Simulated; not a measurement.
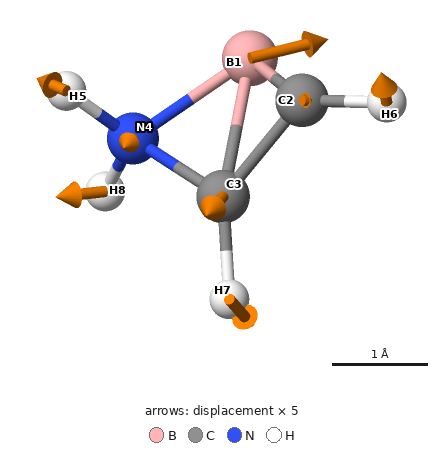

This is a relaxation of C$_{2}$H$_{4}$BN. The starting structure is drawn; orange arrows show the displacements, 5 times their true length. The two geometries are superimposed by the best rigid fit.

Style: ball-and-stick. Shown at a tilt.

It is one of the separated reactants of a reaction.

The calculation used RKS PBE-D4/def2-SVP. (force threshold 0.03 eV/Å; at most 250 steps)

What did the optimiser do to the structure, and how much energy did it gain?

Answer. The energy falls by 65.3 kJ/mol in 8 accepted moves (10 points after the start). The largest force component goes from 3.4 to 0.0092 eV/Å. The line search rejected the trial steps at points 7, 9 of the run. The atom that moves furthest after the best rigid fit is B1 (0.18 Å). Largest moves by element: B 0.18 Å, H 0.14 Å, C 0.12 Å, N 0.05 Å. Among the contacts that change: B1–C3 1.774 → 1.977 Å, B1–N4 1.497 → 1.696 Å, C2–C3 1.360 → 1.399 Å, C3–N4 1.420 → 1.456 Å. Among the angles between lasting bonds that change: H5–N4–H8 119.6° → 110.4°, B1–C2–C3 76.1° → 85.0°, C2–B1–N4 93.8° → 86.1°. The run took 14 s on 2 threads of Arm Neoverse V1 (shared host).
